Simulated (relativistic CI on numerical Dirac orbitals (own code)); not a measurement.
**Relativistic CI calculation for Ti⁴⁺**

System: Ti⁴⁺.
Method: Dirac-Coulomb-Breit CI, KLI orbitals optimised for each configuration, model QED (radiative potential, 1s self-energy scaled to tabulated hydrogen-like ionisation energies), valence Slater integrals scaled by 0.9, multiplet model of core-to-valence dipole absorption in a parametric crystal field (relativistic CI on numerical Dirac orbitals, in-house).

### Input
```
atom Ti  Z=22  charge=4  electrons=18
nucleus A=48  rms_radius_fm=3.5921
hamiltonian dirac-coulomb  breit=on  qed=on  c_scale=1
orbitals kli  potential=per-configuration
slater_scale 0.9
correlation none
mixing on
configurations
  [Ne] 3s2 3p6
  [He] 2s2 2p5 3s2 3p6 3d
end
absorption L2,3 T=300 lorentz=0.4 gauss=0.3
crystal_field Td 10Dq=-10250
```

Hardware: 1 CPU thread, shared host.

Launched within a batch (the task file carries these settings):
```bash
python <driver script> task.json out
```

The program writes its results to a structured record and prints no log; tables and figures of this report are taken from that record.

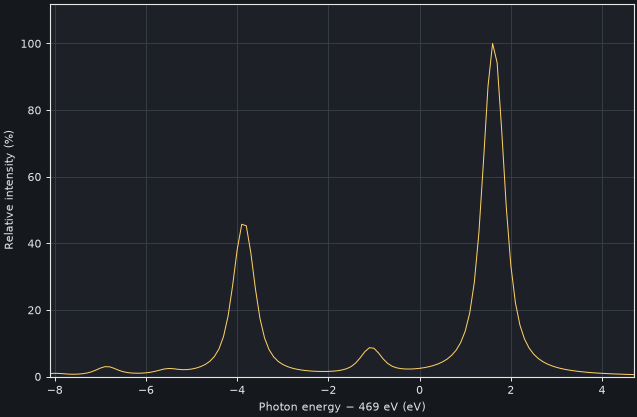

Fig. 1: L₂,₃ X-ray absorption of Ti V (Ti⁴⁺), [Ar], in a field of Td symmetry with 10Dq = −10,250 cm⁻¹. Multiplet model: relativistic Dirac–Coulomb–Breit theory, one configuration a step, Slater integrals scaled by 0.9, 300 K, Voigt broadening (Lorentzian 0.4 eV, Gaussian 0.3 eV full widths), computed with a radial Dirac CI code. The main maxima lie at 465.1 eV (46), 467.9 eV (9) and 470.6 eV (100), heights in % of the largest; the centroid is at 468.7 eV. The ground state has S = 0.00.

### Summary

| quantity | value |
| --- | --- |
| outcome | converged |

### Remarks

To bear in mind: free-ion energies, so absolute edge positions are off by a few eV from solids.
